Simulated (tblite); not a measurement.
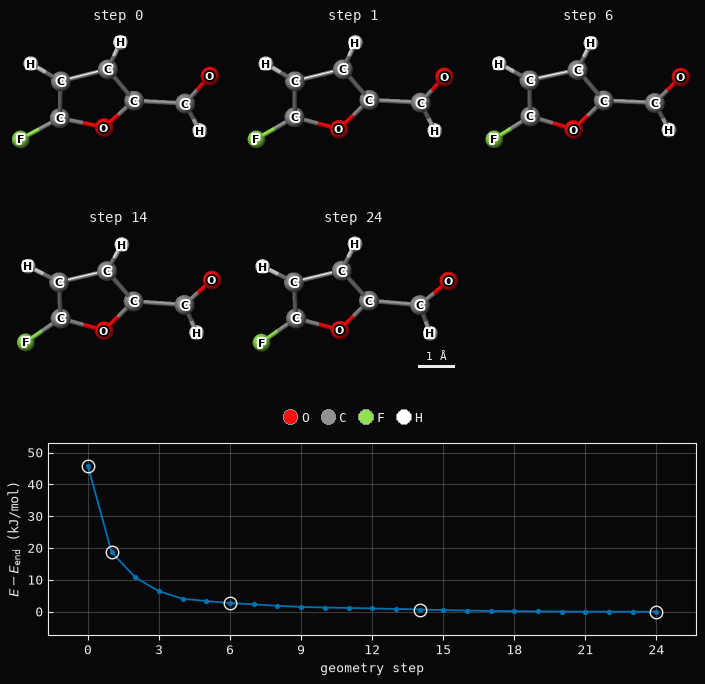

Frames of a relaxation of C$_{5}$H$_{3}$FO$_{2}$, marked on the history of the run. The picture is a ball-and-stick view, seen from a free direction.

Theory: tblite, GFN2-xTB geometry optimisation, gas phase. 

Describe the path.

Over 24 geometry steps the energy falls by 45.8 kJ/mol. The F atom moves most after the best rigid fit: 0.17 Å. Largest moves by element: F 0.17 Å, O 0.16 Å, H 0.13 Å, C 0.08 Å. Among the contacts that change: C–O 1.302 → 1.365 Å, C–O 1.247 → 1.205 Å, C–F 1.350 → 1.320 Å, C–C 1.394 → 1.365 Å. Among the angles between lasting bonds that change: F–C–O 128.3° → 116.9°, C–C–O 105.2° → 113.1°, C–O–C 113.8° → 106.1°. From step 0 to 1: an O atom moves most (0.07 Å), energy −27.1 kJ/mol. From step 1 to 6: the F atom moves most (0.08 Å), energy −16.0 kJ/mol. From step 6 to 14: an H atom moves most (0.07 Å), energy −2.02 kJ/mol. From step 14 to 24: O and H atoms move most (0.06 Å), energy −0.68 kJ/mol.

Time and hardware: the GFN2-xTB geometry optimisation behind this (11 atoms in its input) needed 0.11 s (wall time) on one thread of Arm Neoverse V1, with a peak memory of 0.18 GiB. The host was shared with other jobs.
